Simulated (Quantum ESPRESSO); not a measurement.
# Unfolded bands of an AlN–GaN alloy

An alloy of AlN and GaN with 50 % of GaN (AlGaN₂, 16 atoms in one periodic arrangement; its atoms are relaxed, its cell lies between those of the end members). It has the zinc-blende structure, where AlN and GaN usually take the wurtzite one. Each dot is a level of the alloy's cell, equal ones taken together; its area is the share that it holds at that wave vector k of the small cell. Taken from an LDA calculation by Quantum ESPRESSO (a plane-wave cutoff of 544 eV and 6 × 6 × 6 k-points). Zero is the highest filled state on the path.

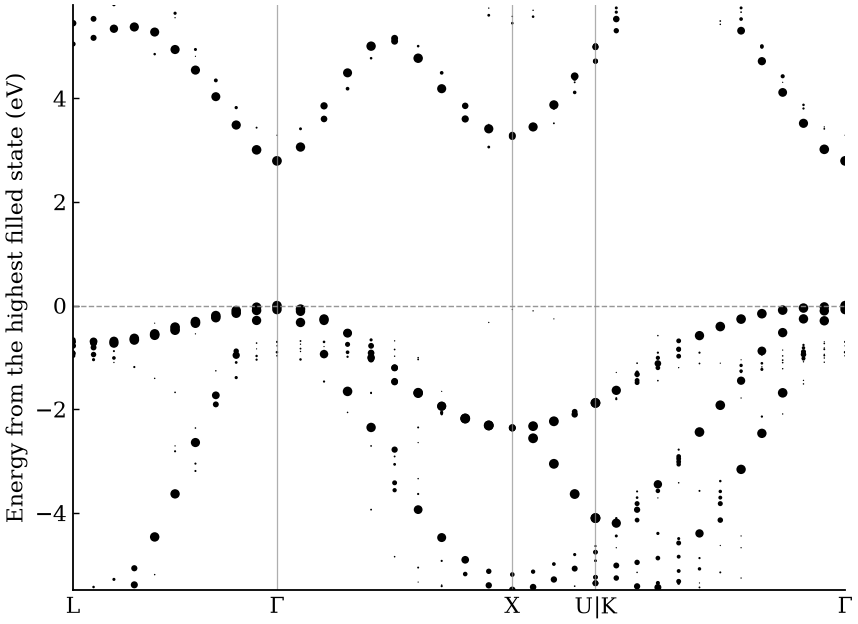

Listed are the band edges at the labelled points, among levels that hold over a fifth of a state. Levels within 0.08 eV are counted together, so the share can exceed one. Of the labelled points, Γ has the lowest empty level, at 2.79 eV.

| point | highest filled level (eV) | small-cell states held | lowest empty level (eV) | small-cell states held  |
| --- | --- | --- | --- | --- |
| L | −0.66 | 0.82 | 5.05 | 0.25 |
| Γ | 0.00 | 2.73 | 2.79 | 0.97 |
| X | −2.35 | 1.99 | 3.26 | 0.97 |
| U | −1.88 | 0.97 | 4.72 | 0.27 |
| K | −1.88 | 0.97 | 4.72 | 0.27 |

One arrangement and one direction of each kind are shown; averaging over many would merge split levels into broadened bands. The functional's gaps are too small as a rule. Spin–orbit coupling is left out.

Measured cost of this study's runs, whether or not they are used above (Quantum ESPRESSO's pw.x, LDA, AlGaN2, 16 atoms, cutoff 544.2 eV), all on 8 MPI ranks of Intel Xeon 6975P-C (Granite Rapids), shared host:

| run | k-mesh | wall time |
| --- | --- | --- |
| SCF | 6×6×6 | 78 s |
| bands at fixed density | – | 64 s |

Each time is that of one step. Some steps read the files of earlier runs, which need not all be listed here.

[This study's Quantum ESPRESSO runs used version 7.5.]
